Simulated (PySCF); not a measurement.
```xyz
5
charge 0, multiplicity 1
F     1.7055   -0.3863   -0.0031
Ti    0.0190   -0.0211   -0.0197
F    -0.2110    1.6269   -0.4766
F    -0.6392   -0.2769    1.5549
F    -0.7822   -1.0474   -1.1519
```

What structure does this define?

The molecule is TiF4. SMILES: `[F][Ti]([F])([F])[F]`. The point group is Td. Coordination: 1 Ti tetrahedral.

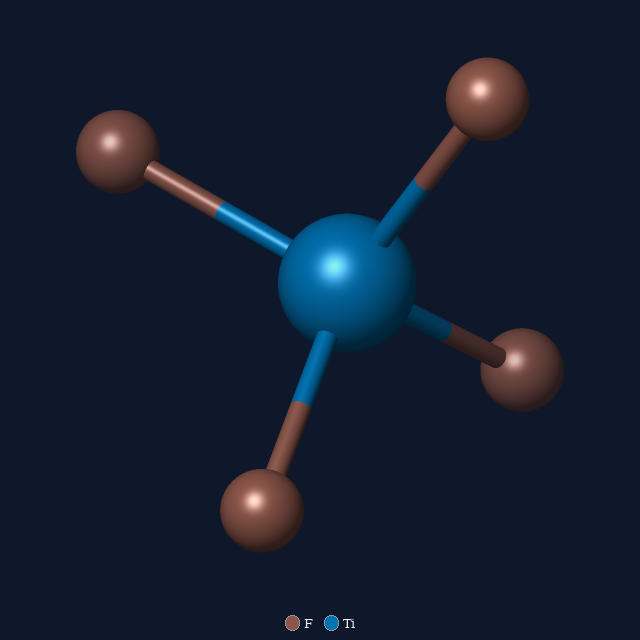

(Drawn from a calculation with PySCF.)

Cost: the PySCF run behind this (5 atoms in its input) needed 13 s of wall time on one thread of Arm Neoverse V1, with a peak memory of 0.73 GiB. The host was shared with other jobs.
